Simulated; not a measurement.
# NiSb (rocksalt): the equilibrium volume

At what volume is NiSb (rocksalt) free of pressure? The start comes from a prototype table, not from a measured structure.

Computed with an electronic-structure code (DFT r²SCAN, scalar-relativistic, plane waves, PAW (the target; the first runs use scalar-relativistic PBE), unless a step's input says otherwise).

2 further runs of the same task are left out: 1 that didn't finish, 1 set aside as unsound or not needed. Runs told in other sessions of the task aren't counted.

## 1. The structure to begin with

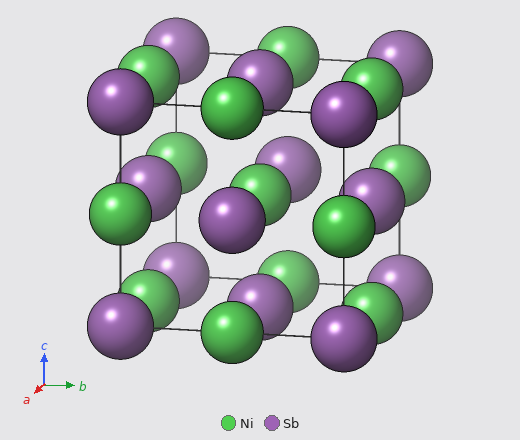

Start, viewed slightly off an axis; nickel green, antimony purple. Atoms on the faces are drawn again on the opposite ones. The cell drawn here is the conventional one.

Coordinates:

```
Ni Sb
1.0
     0.00000    2.62704    2.62704
     2.62704    0.00000    2.62704
     2.62704    2.62704    0.00000
Ni Sb
1 1
Direct
  0.50000 0.50000 0.50000
  0.00000 0.00000 0.00000
```

The moments start at Ni 0.80 μB.

## 2. The first run (PBE, 6×6×6 mesh)

The input, input.yaml:

```yaml
crystal:
  lattice:
    - [0.0, 2.6270354583, 2.6270354583]
    - [2.6270354583, 0.0, 2.6270354583]
    - [2.6270354583, 2.6270354583, 0.0]
  atoms:
    - { symbol: Ni, position: [0.5, 0.5, 0.5], spin: 0.8 }
    - { symbol: Sb, position: [0.0, 0.0, 0.0] }
basis:
  ecutwfc: 420
  ecutrho_ratio: 4
kpoints:
  mp_grid: { grid: [6, 6, 6] }
hamiltonian:
  xc: pbe
scf:
  occupations: { method: gaussian, width: 0.05 }
output:
  forces: true
  stress: true
  eigenvalues: true
  populations: true
magnetization:
  spin_polarized: true
```

On the command line:

```
> dft run input.yaml --threads 2 --pin off --max-ram 2662MiB --backend cpu --events-out ev --progress --plain --runs-dir out
```

The log of the run, cut to the lines that bear on the results:

```text
Warning: RAYON_NUM_THREADS=2 ignored (pool sized by the plan → 2); use --threads N
[...]
Pseudopotentials: kind: paw
Pseudopotential: Ni, paw, valence charge 18, recommended cutoff 420 eV (normal), Ni.paw
Pseudopotential: Sb, paw, valence charge 15, recommended cutoff 420 eV (normal), Sb.paw
Functional definition: PBE
[...]
Crystal: 2 atoms, lattice volume = 36.260 Å³
Basis set: ecut = 420 eV, 725 PW (Γ), exchange–correlation on 50×50×50 points (8 copies of the dense FFT grid, shifted against one another)
Bands: 21, of which v1, the nominal top of the filled ones, is band 17 counted from 1 (16 counted from 0)
Symmetry: 48 space group operations
Space group: Fm-3m (ITA 225), of the structure as read, at distance tolerance 3.3e-5 Å
Magnetic group: BNS 225.116 (UNI 1618), of the structure as read, at distance tolerance 3.3e-5 Å
k-points: 16 of 216
[...]
Starting moments: Σ|m| = 0.8 μB on 1 of 2 sites
[...]
SCF iter   1: F=—  HF=-12322.185480 eV  |F-HF|=—  |Δ(HF+E_count)|=         —  Δρ=5.85e-2 (↑2.14e-2 ↓5.85e-2)  dr2=7.99e-1  dr2_m=4.40e-1  M=0.371 μB ∫|m|=0.371 μB  β_m=0.30  ethr=2.40e-3  ⟨swp⟩=1.0  Hψ=3721  notcnv=0
[...]
spin=Collinear: Kerker preconditioning applied to the charge; magnetization (m = ρ↑ − ρ↓) channel mixes plain (no charge-response kernel on spin).
[...]
SCF iter  13: F=-12324.150964 eV  HF=-12324.150964 eV  |F-HF|=8.24e-9  |Δ(HF+E_count)|=  1.47e-10  Δρ=3.18e-6 (↑2.28e-6 ↓3.18e-6)  dr2=9.19e-9  dr2_m=8.12e-11  M=0.274 μB ∫|m|=0.274 μB  ethr=7.53e-11  ⟨swp⟩=4.8  Hψ=2520  notcnv=0
[...]
SCF converged after 13 iterations
Magnetization: 0.2741 μB (16.6371 up, 16.3629 down)
Absolute magnetization: 0.2741 μB (∫|ρ↑−ρ↓|, with the PAW one-centre terms)
Spin contamination: 0.0005 ħ² per cell (⟨S²⟩ above its minimum at these occupations)
Per-site moments (μB) at R_I (Å): [(0.17798107138600577, 1.08365212654875), (0.033055521915387506, 1.08365212654875)]
Free energy (F): -12324.150964 eV
[...]
E sigma→0 (E₀):  -12324.149111 eV
Entropy (-TS):   -0.003707 eV (-1.853 meV/atom)
Fermi energy:    13.924190 eV
[...]
--- Forces (eV/Å), atoms counted from 1 ---
  atom   1  Ni     0.00000000     0.00000000    -0.00000000
  atom   2  Sb    -0.00000000    -0.00000000    -0.00000000
[...]
--- Stress (GPa, compression-positive) ---
        0.956629      -0.000000       0.000000
       -0.000000       0.956629       0.000000
       -0.000000      -0.000000       0.956629
  P = ⅓ Tr σ = 0.9566 GPa (9.566 kbar)
--- Band table (eV; the first three rows and the last of 32) ---
  k-point 0 ↑: bands = ["-89.0344", "-49.4554", "-49.4554", "-49.4554", "-14.9718", "-14.9718", "-14.9532", "-14.9532", "-14.9532", "1.6454", "12.0845", "12.0845", "12.0893", "12.0893", "12.0893", "16.1786", "16.1786", "16.1786", "21.2390", "22.9157", "23.3813"]
[...]
--- Löwdin populations: 2 sites ---
  site symbol       q [e]    m [muB]
     0     Ni     17.6699     0.1607
     1     Sb     15.1414     0.1055
  spilling = 0.005721 (of n_electrons = 33.000000)
```

Run time: 1.9 s. Hardware: 2 threads of Arm Neoverse V1, shared host; peak memory 0.31 GiB.

Read off: volume 18.130 Å³/atom, pressure 0.96 GPa, no gap, spin moments in the atoms' spheres Ni 0.18 μB.

## 3. Next volume: 18.246 Å³/atom (PBE, 6×6×6 mesh)

The input, input.yaml:

```yaml
crystal:
  lattice:
    - [0.0, 2.6326082894, 2.6326082894]
    - [2.6326082894, 0.0, 2.6326082894]
    - [2.6326082894, 2.6326082894, 0.0]
  atoms:
    - { symbol: Ni, position: [0.5, 0.5, 0.5], spin: 0.2 }
    - { symbol: Sb, position: [0.0, 0.0, 0.0] }
basis:
  ecutwfc: 420
  ecutrho_ratio: 4
kpoints:
  mp_grid: { grid: [6, 6, 6] }
hamiltonian:
  xc: pbe
scf:
  occupations: { method: gaussian, width: 0.05 }
output:
  forces: true
  stress: true
  eigenvalues: true
  populations: true
magnetization:
  spin_polarized: true
```

On the command line:

```
> dft run input.yaml --threads 2 --pin off --max-ram 2662MiB --backend cpu --events-out ev --progress --plain --runs-dir out
```

The log of the run, cut to the lines that bear on the results:

```text
Warning: RAYON_NUM_THREADS=2 ignored (pool sized by the plan → 2); use --threads N
[...]
[... 4 set-up lines as earlier in the session ...]
[...]
Crystal: 2 atoms, lattice volume = 36.491 Å³
Basis set: ecut = 420 eV, 725 PW (Γ), exchange–correlation on 50×50×50 points (8 copies of the dense FFT grid, shifted against one another)
Bands: 21, of which v1, the nominal top of the filled ones, is band 17 counted from 1 (16 counted from 0)
[... 2 set-up lines as earlier in the session ...]
Magnetic group: BNS 225.116 (UNI 1618), of the structure as read, at distance tolerance 3.3e-5 Å
k-points: 16 of 216
[...]
Starting moments: Σ|m| = 0.2 μB on 1 of 2 sites
[...]
Absolute magnetization: 0.2706 μB (∫|ρ↑−ρ↓|, with the PAW one-centre terms)
Spin contamination: 0.0005 ħ² per cell (⟨S²⟩ above its minimum at these occupations)
Per-site moments (μB) at R_I (Å): [(0.17642330771679407, 1.0859509193774999), (0.03247953938247045, 1.0859509193774999)]
Free energy (F): -12324.151822 eV
[...]
E sigma→0 (E₀):  -12324.149934 eV
Entropy (-TS):   -0.003777 eV (-1.889 meV/atom)
Fermi energy:    13.808575 eV
[...]
--- Forces (eV/Å), atoms counted from 1 ---
  atom   1  Ni     0.00000000    -0.00000000    -0.00000000
  atom   2  Sb    -0.00000000     0.00000000     0.00000000
[...]
--- Stress (GPa, compression-positive) ---
        0.281416       0.000000       0.000000
        0.000000       0.281416       0.000000
       -0.000000       0.000000       0.281416
  P = ⅓ Tr σ = 0.2814 GPa (2.814 kbar)
--- Band table (eV; the first three rows and the last of 32) ---
[... band rows left out ...]
[...]
--- Löwdin populations: 2 sites ---
  site symbol       q [e]    m [muB]
     0     Ni     17.6685     0.1595
     1     Sb     15.1434     0.1033
  spilling = 0.005700 (of n_electrons = 33.000000)
```

It took 1.9 s on 2 threads of Arm Neoverse V1, shared host; peak memory 0.31 GiB.

This gives: volume 18.246 Å³/atom, pressure 0.28 GPa, metallic, spin moments in the atoms' spheres Ni 0.18 μB.

## 4. First run at r²SCAN

Changes to input.yaml since step 3:

```diff
@@ -6,11 +6,11 @@
   atoms:
-    - { symbol: Ni, position: [0.5, 0.5, 0.5], spin: 0.2 }
+    - { symbol: Ni, position: [0.5, 0.5, 0.5], spin: 0.8 }
     - { symbol: Sb, position: [0.0, 0.0, 0.0] }
 basis:
-  ecutwfc: 420
+  ecutwfc: 500
   ecutrho_ratio: 4
 kpoints:
-  mp_grid: { grid: [6, 6, 6] }
+  mp_grid: { grid: [12, 12, 12] }
 hamiltonian:
-  xc: pbe
+  xc: r2scan
 scf:
```

On the command line:

```
> dft run input.yaml --threads 2 --pin off --max-ram 2662MiB --backend cpu --events-out ev --progress --plain --runs-dir out
```

The log of the run, cut to the lines that bear on the results:

```text
Warning: RAYON_NUM_THREADS=2 ignored (pool sized by the plan → 2); use --threads N
[...]
[... 1 set-up line as earlier in the session ...]
Pseudopotential: Ni, paw, valence charge 18, recommended cutoff 500 eV (meta_gga), Ni.paw
Pseudopotential: Sb, paw, valence charge 15, recommended cutoff 500 eV (meta_gga), Sb.paw
Functional definition: r2SCAN
[...]
Crystal: 2 atoms, lattice volume = 36.491 Å³
Basis set: ecut = 500 eV, 941 PW (Γ), exchange–correlation on 120×120×120 points (64 copies of the dense FFT grid, shifted against one another)
Bands: 21, of which v1, the nominal top of the filled ones, is band 17 counted from 1 (16 counted from 0)
[... 2 set-up lines as earlier in the session ...]
Magnetic group: BNS 225.116 (UNI 1618), of the structure as read, at distance tolerance 3.3e-5 Å
k-points: 72 of 1728
[...]
Starting moments: Σ|m| = 0.8 μB on 1 of 2 sites
[...]
WARN: the starting moments were not kept: the SCF closed with an absolute magnetisation of 1.5e-5 μB, where they sum to 0.8 μB in size (1 site). That is at most 0.1 of that sum. Measured as dr2_m measures the in/out step, that magnetisation stands 5.8e-10 eV from none, at or under the [...]
SCF converged after 27 iterations
Magnetization: -0.0000 μB (16.5000 up, 16.5000 down)
Absolute magnetization: 0.0000 μB (∫|ρ↑−ρ↓|, with the PAW one-centre terms)
Spin contamination: 0.0000 ħ² per cell (⟨S²⟩ above its minimum at these occupations)
Per-site moments (μB) at R_I (Å): [(-1.4477113097186193e-5, 1.0859509193774999), (-3.1483818411868425e-7, 1.0859509193774999)]
Free energy (F): -12344.312826 eV
[...]
E sigma→0 (E₀):  -12344.311657 eV
Entropy (-TS):   -0.002338 eV (-1.169 meV/atom)
Fermi energy:    13.695338 eV
[...]
--- Forces (eV/Å), atoms counted from 1 ---
  atom   1  Ni     0.00000000    -0.00000000     0.00000000
  atom   2  Sb    -0.00000000     0.00000000    -0.00000000
[...]
--- Stress (GPa, compression-positive) ---
       -2.461305       0.000000       0.000000
       -0.000000      -2.461305       0.000000
        0.000000      -0.000000      -2.461305
  P = ⅓ Tr σ = -2.4613 GPa (-24.613 kbar)
--- Band table (eV; the first three rows and the last of 144) ---
[... band rows left out ...]
[...]
--- Löwdin populations: 2 sites ---
  site symbol       q [e]    m [muB]
     0     Ni     17.6565    -0.0000
     1     Sb     15.1649    -0.0000
  spilling = 0.005411 (of n_electrons = 33.000000)
```

Wall time 45 s (2 threads of Arm Neoverse V1, shared host); peak memory 0.55 GiB.

Result: volume 18.246 Å³/atom, pressure -2.46 GPa, a metal on this mesh, no moment left.

## 5. Stepping to 17.946 Å³/atom

The input, input.yaml:

```yaml
crystal:
  lattice:
    - [0.0, 2.6181295805, 2.6181295805]
    - [2.6181295805, 0.0, 2.6181295805]
    - [2.6181295805, 2.6181295805, 0.0]
  atoms:
    - { symbol: Ni, position: [0.5, 0.5, 0.5], spin: 0.05 }
    - { symbol: Sb, position: [0.0, 0.0, 0.0] }
basis:
  ecutwfc: 500
  ecutrho_ratio: 4
kpoints:
  mp_grid: { grid: [12, 12, 12] }
hamiltonian:
  xc: r2scan
scf:
  occupations: { method: gaussian, width: 0.05 }
output:
  forces: true
  stress: true
  eigenvalues: true
  populations: true
magnetization:
  spin_polarized: true
```

On the command line:

```
> dft run input.yaml --threads 2 --pin off --max-ram 2662MiB --backend cpu --events-out ev --progress --plain --runs-dir out
```

The log of the run, cut to the lines that bear on the results:

```text
Warning: RAYON_NUM_THREADS=2 ignored (pool sized by the plan → 2); use --threads N
[...]
[... 4 set-up lines as earlier in the session ...]
[...]
Crystal: 2 atoms, lattice volume = 35.892 Å³
Basis set: ecut = 500 eV, 941 PW (Γ), exchange–correlation on 120×120×120 points (64 copies of the dense FFT grid, shifted against one another)
Bands: 21, of which v1, the nominal top of the filled ones, is band 17 counted from 1 (16 counted from 0)
[... 2 set-up lines as earlier in the session ...]
Magnetic group: BNS 225.116 (UNI 1618), of the structure as read, at distance tolerance 3.3e-5 Å
k-points: 72 of 1728
[...]
Starting moments: Σ|m| = 0.05 μB on 1 of 2 sites
[...]
WARN: the starting moments were not kept: the SCF closed with an absolute magnetisation of 1.7e-5 μB, where they sum to 0.05 μB in size (1 site). That is at most 0.1 of that sum. Measured as dr2_m measures the in/out step, that magnetisation stands 7.2e-10 eV from none, at or under the [...]
SCF converged after 23 iterations
Magnetization: -0.0000 μB (16.5000 up, 16.5000 down)
Absolute magnetization: 0.0000 μB (∫|ρ↑−ρ↓|, with the PAW one-centre terms)
Spin contamination: 0.0000 ħ² per cell (⟨S²⟩ above its minimum at these occupations)
Per-site moments (μB) at R_I (Å): [(-1.6095085010397817e-5, 1.0799784519562503), (-5.916889571145015e-7, 1.0799784519562503)]
Free energy (F): -12344.318823 eV
[...]
E sigma→0 (E₀):  -12344.317625 eV
Entropy (-TS):   -0.002396 eV (-1.198 meV/atom)
Fermi energy:    14.003603 eV
[...]
--- Forces (eV/Å), atoms counted from 1 ---
  atom   1  Ni     0.00000000    -0.00000000     0.00000000
  atom   2  Sb    -0.00000000     0.00000000     0.00000000
[...]
--- Stress (GPa, compression-positive) ---
       -0.723908       0.000000      -0.000000
        0.000000      -0.723908      -0.000000
        0.000000      -0.000000      -0.723908
  P = ⅓ Tr σ = -0.7239 GPa (-7.239 kbar)
--- Band table (eV; the first three rows and the last of 144) ---
[... band rows left out ...]
[...]
--- Löwdin populations: 2 sites ---
  site symbol       q [e]    m [muB]
     0     Ni     17.6605    -0.0000
     1     Sb     15.1590    -0.0000
  spilling = 0.005470 (of n_electrons = 33.000000)
```

Wall time 38 s (2 threads of Arm Neoverse V1, shared host); peak memory 0.55 GiB.

Read off: volume 17.946 Å³/atom, pressure -0.72 GPa, no gap, no moment left.

## 6. Next volume: 17.829 Å³/atom

Changes to input.yaml since step 5:

```diff
@@ -2,5 +2,5 @@
   lattice:
-    - [0.0, 2.6181295805, 2.6181295805]
-    - [2.6181295805, 0.0, 2.6181295805]
-    - [2.6181295805, 2.6181295805, 0.0]
+    - [0.0, 2.6124231595, 2.6124231595]
+    - [2.6124231595, 0.0, 2.6124231595]
+    - [2.6124231595, 2.6124231595, 0.0]
   atoms:
```

On the command line:

```
> dft run input.yaml --threads 2 --pin off --max-ram 2662MiB --backend cpu --events-out ev --progress --plain --runs-dir out
```

The log of the run, cut to the lines that bear on the results:

```text
Warning: RAYON_NUM_THREADS=2 ignored (pool sized by the plan → 2); use --threads N
[...]
[... 4 set-up lines as earlier in the session ...]
[...]
Crystal: 2 atoms, lattice volume = 35.658 Å³
Basis set: ecut = 500 eV, 893 PW (Γ), exchange–correlation on 108×108×108 points (64 copies of the dense FFT grid, shifted against one another)
Bands: 21, of which v1, the nominal top of the filled ones, is band 17 counted from 1 (16 counted from 0)
[... 2 set-up lines as earlier in the session ...]
Magnetic group: BNS 225.116 (UNI 1618), of the structure as read, at distance tolerance 3.3e-5 Å
k-points: 72 of 1728
[...]
Starting moments: Σ|m| = 0.05 μB on 1 of 2 sites
[...]
WARN: the starting moments were not kept: the SCF closed with an absolute magnetisation of 1.0e-5 μB, where they sum to 0.05 μB in size (1 site). That is at most 0.1 of that sum. Measured as dr2_m measures the in/out step, that magnetisation stands 2.6e-10 eV from none, at or under the [...]
SCF converged after 22 iterations
Magnetization: 0.0000 μB (16.5000 up, 16.5000 down)
Absolute magnetization: 0.0000 μB (∫|ρ↑−ρ↓|, with the PAW one-centre terms)
Spin contamination: 0.0000 ħ² per cell (⟨S²⟩ above its minimum at these occupations)
Per-site moments (μB) at R_I (Å): [(9.487956196959662e-6, 1.07762455329375), (-2.5088485599226624e-7, 1.07762455329375)]
Free energy (F): -12344.319358 eV
[...]
E sigma→0 (E₀):  -12344.318144 eV
Entropy (-TS):   -0.002429 eV (-1.215 meV/atom)
Fermi energy:    14.127034 eV
[...]
--- Forces (eV/Å), atoms counted from 1 ---
  atom   1  Ni     0.00000000    -0.00000000     0.00000000
  atom   2  Sb    -0.00000000     0.00000000     0.00000000
[...]
--- Stress (GPa, compression-positive) ---
        0.001712       0.000000      -0.000000
        0.000000       0.001712       0.000000
       -0.000000       0.000000       0.001712
  P = ⅓ Tr σ = 0.0017 GPa (0.017 kbar)
--- Band table (eV; the first three rows and the last of 144) ---
[... band rows left out ...]
[...]
--- Löwdin populations: 2 sites ---
  site symbol       q [e]    m [muB]
     0     Ni     17.6622     0.0000
     1     Sb     15.1565    -0.0000
  spilling = 0.005494 (of n_electrons = 33.000000)
```

It took 37 s on 2 threads of Arm Neoverse V1, shared host; peak memory 0.51 GiB.

In short: volume 17.829 Å³/atom, pressure 0.00 GPa, metallic, no moment left.

## 7. Pressure against volume so far

| step | level | mesh | relaxed | volume (Å³/atom) | pressure (GPa) |
| --- | --- | --- | --- | --- | --- |
| 2 | PBE | 6×6×6 | nothing | 18.130 | 0.96 |
| 3 | PBE | 6×6×6 | nothing | 18.246 | 0.28 |
| 4 | r²SCAN | 12×12×12 | nothing | 18.246 | -2.46 |
| 5 | r²SCAN | 12×12×12 | nothing | 17.946 | -0.72 |
| 6 | r²SCAN | 12×12×12 | nothing | 17.829 | 0.00 |

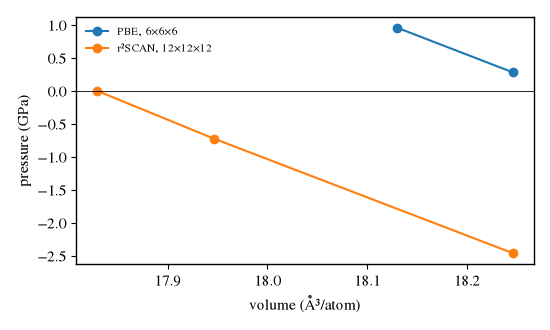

Pressure against volume, run by run.

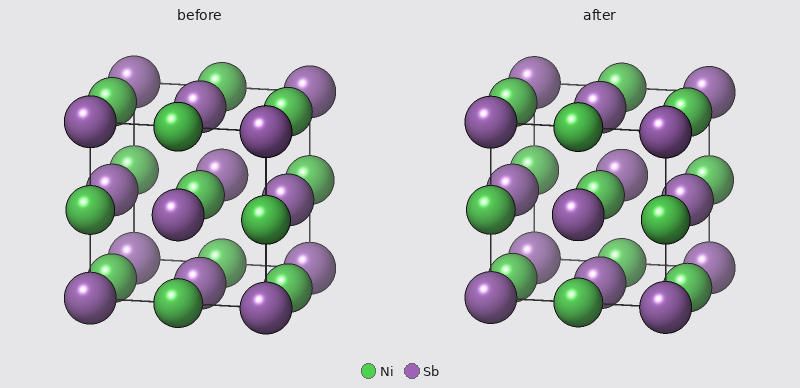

The structure before (left) and after (right), at one scale. Drawn in the start's conventional cell.

How the cell compares, before and after:

| cell as typed | before | after | change |
| --- | --- | --- | --- |
| a (Å) | 3.715 | 3.695 | -0.6 % |
| b (Å) | 3.715 | 3.695 | -0.6 % |
| c (Å) | 3.715 | 3.695 | -0.6 % |
| volume (Å³/atom) | 18.130 | 17.829 | -1.7 % |
| shortest distance (Å) | 2.627 | 2.612 | -0.6 % |
| space group | Fm-3m | Fm-3m | same |

## 8. Results

| quantity | value |
| --- | --- |
| volume | 17.829 Å³/atom |
| pressure | 0.00 GPa |
| conventional cell | a = 5.225 Å, b = 5.225 Å, c = 5.225 Å, α = 90.00°, β = 90.00°, γ = 90.00° |
| gap on the mesh | none (metal) |

In words: Over the 5 runs shown the cell moved from 18.13 to 17.83 Å³/atom, a change of -1.7 %, where the pressure is zero within 0.01 GPa. A run loses the moments it was seeded with; other starts can end magnetic. Spin–orbit coupling is left out, though the cell holds Sb; it can open a gap where p bands cross.
